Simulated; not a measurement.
The calculation's input:

```
crystal:
  periodic: [false, false, false]
  atoms:
    - {symbol: C, position_ang: [-0.053175, 0.082454, -0.630705]}
    - {symbol: C, position_ang: [-0.053013, -0.995420, 0.279154]}
    - {symbol: Ge, position_ang: [-1.556235, 1.059589, -1.001164]}
    - {symbol: N, position_ang: [-0.097709, -1.881930, 1.041035]}
    - {symbol: H, position_ang: [0.896952, 0.316617, -1.115621]}
basis:
  gaussian:
    orbitals: def2-TZVPD
hamiltonian:
  xc: pbe0
output:
  forces: true
  orbitals: {seedname: orbitals}
```

Launched as:

```sh
dft run input.yaml --threads 1 --pin off --max-ram 2610MiB --events-out events.jsonl --progress --plain --runs-dir runs
```

Geometry: B3LYP/6-31G*.

All numbers below come from an electronic-structure code, isolated molecule in a Gaussian basis; Kohn-Sham density functional theory, functional PBE0.

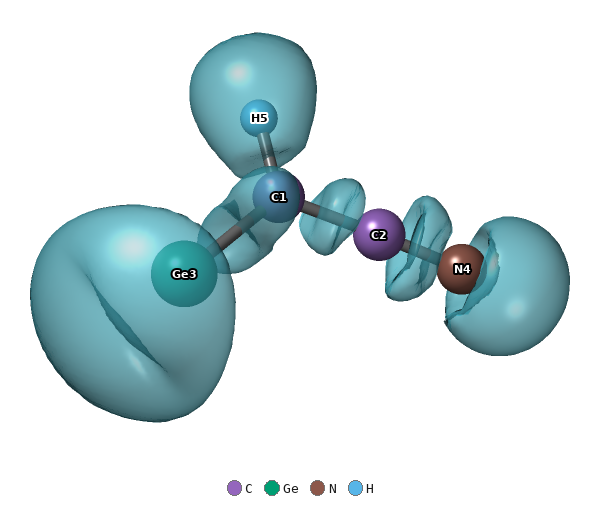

C$_{2}$HGeN. Isosurface of the ELF at 0.8 (cyan), seen at a tilt. Core shells and regions of very low density are left out.

### What do the ELF domains correspond to?

At this value the surface marks out one region between bonded C–C atoms (shared pairs), one region between bonded C–N atoms (shared pairs), one region around a hydrogen nucleus, one lobe of the valence shell of C pointing towards Ge (polar bonds), one lobe on Ge, pointing away from the bonds (lone pairs) and one lobe on N, pointing away from the bonds (lone pairs). Profiles from the grid: C–N (1.17 Å): the ELF peaks at about 0.85 between the atoms: a multiple bond. C–C (1.41 Å): the ELF peaks at about 0.95 between the atoms, as expected for a covalent bond.

The run behind this (5 atoms in its input) took 7.2 s of wall time on one thread of Arm Neoverse V1. The host was shared, and the program was a development build.
